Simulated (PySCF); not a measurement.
## NMR shielding calculation of C₂H₄O

- system: C₂H₄O
- method: GIAO B3LYP/pcSseg-1 NMR shielding, non-relativistic, gas phase (PySCF 2.14.0)

The geometry comes from this level: GFN2-xTB, MD frame at 5700 fs, 500 K. Figures and captions count atoms from 1; the log counts them from 0 in places.

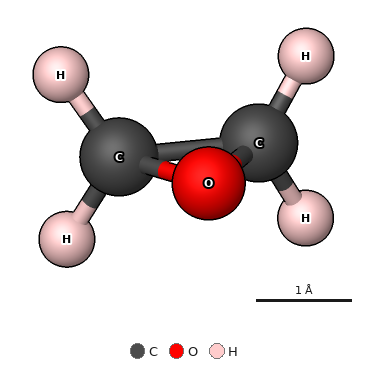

The structure as given in the input (ball-and-stick view, seen at a tilt). Bond lengths as drawn: C–C 1.51 Å, C–H 1.04 to 1.14 Å and C–O 1.35 to 1.40 Å.

**Key numbers**

```csv
quantity,value
outcome,converged
total energy,−153.766168 hartree
HOMO,−7.58 eV
LUMO,1.39 eV
dipole moment,1.73 D
"isotropic shielding, C",140.5 to 147.9 ppm
"isotropic shielding, O",337.4 ppm
"isotropic shielding, H",28.2 to 30.4 ppm
hardware,"1 CPU thread, shared host"
wall time,1.9 s
peak memory,0.35 GiB
```

**Input**
```
{"job": {"kind": "nmr", "xc": "B3LYP", "basis": "pcSseg-1", "pop": false}, "charge": 0, "multiplicity": 1}
C     -9.785311    -6.417353     0.010568
C     -9.297627    -7.380061    -1.044081
O    -10.159135    -6.381035    -1.339794
H    -10.572843    -6.765802     0.718702
H     -9.229485    -5.596996     0.333949
H     -9.696629    -8.445973    -0.997453
H     -8.292481    -7.325513    -1.395669
```

The first line tells a small driver script what to run in PySCF; the rest is the geometry in Å.

Launched with:
```bash
OMP_NUM_THREADS=1 python <driver script> task.json out
```

**What the program printed**
```
coarse grid: 5744 points
cycle   1  E = -153.6763912013  dE =  4.474e-01  |g| = 5.522e-01  |ddm| = 2.219e+00
cycle   2  E = -153.5751743092  dE =  1.012e-01  |g| = 9.304e-01  |ddm| = 1.032e+00
cycle   3  E = -153.7315118593  dE = -1.563e-01  |g| = 5.829e-02  |ddm| = 6.914e-01
cycle   4  E = -153.7320865460  dE = -5.747e-04  |g| = 2.266e-02  |ddm| = 4.453e-02
cycle   5  E = -153.7322041025  dE = -1.176e-04  |g| = 6.108e-03  |ddm| = 1.926e-02
cycle   6  E = -153.7322116131  dE = -7.511e-06  |g| = 1.286e-03  |ddm| = 4.434e-03
final grid: 55112 points
cycle   7  E = -153.7661635115  dE = -1.933e-05  |g| = 4.405e-03  |ddm| = 1.112e-02
cycle   8  E = -153.7661596725  dE =  3.839e-06  |g| = 6.253e-03  |ddm| = 5.939e-03
cycle   9  E = -153.7661674848  dE = -7.812e-06  |g| = 7.747e-04  |ddm| = 3.568e-03
cycle  10  E = -153.7661675985  dE = -1.137e-07  |g| = 1.142e-04  |ddm| = 5.900e-04
cycle  11  E = -153.7661676009  dE = -2.393e-09  |g| = 4.575e-05  |ddm| = 1.158e-04
cycle  12  E = -153.7661676013  dE = -4.490e-10  |g| = 1.408e-05  |ddm| = 3.973e-05
```

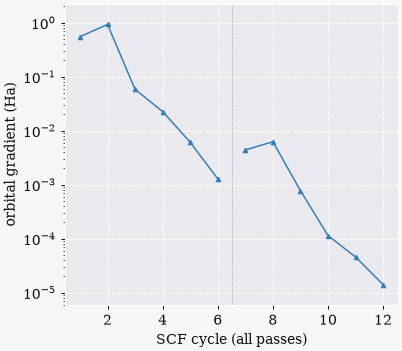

Convergence of the self-consistent field: orbital gradient against the SCF cycle. The dotted line marks the change from a coarse to the final integration grid. The first 6 cycles use a coarse grid, the final grid takes over at cycle 7, and the field converges after 12 cycles in all.

```
converged SCF energy = -153.7661676013

GIAO shielding tensors (ppm)
atom      isotropic    diamagn.    paramagn.     s11        s22        s33       span
  0 C      147.870     240.898     -93.028     86.597    152.448    204.566    117.968
  1 C      140.501     254.036    -113.536     83.952    150.605    186.944    102.992
  2 O      337.384     391.618     -54.234    189.494    398.380    424.277    234.783
  3 H       29.155      16.499      12.656     23.355     26.708     37.401     14.046
  4 H       30.447      41.980     -11.533     24.413     28.307     38.622     14.209
  5 H       28.249      16.203      12.046     22.694     25.885     36.168     13.474
  6 H       29.465      42.705     -13.240     23.968     27.256     37.170     13.202
```

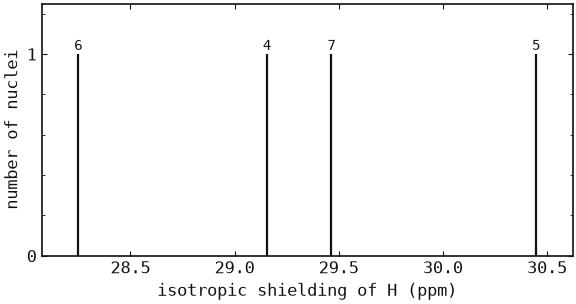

Isotropic shieldings of the hydrogen nuclei in this fixed geometry, labelled by atom number; shielding grows to the right, so chemical shift grows to the left. The least shielded is H6 (28.2 ppm), the most shielded H5 (30.4 ppm).

Hardware: one thread of AMD EPYC 7B13. The machine was shared with other jobs.
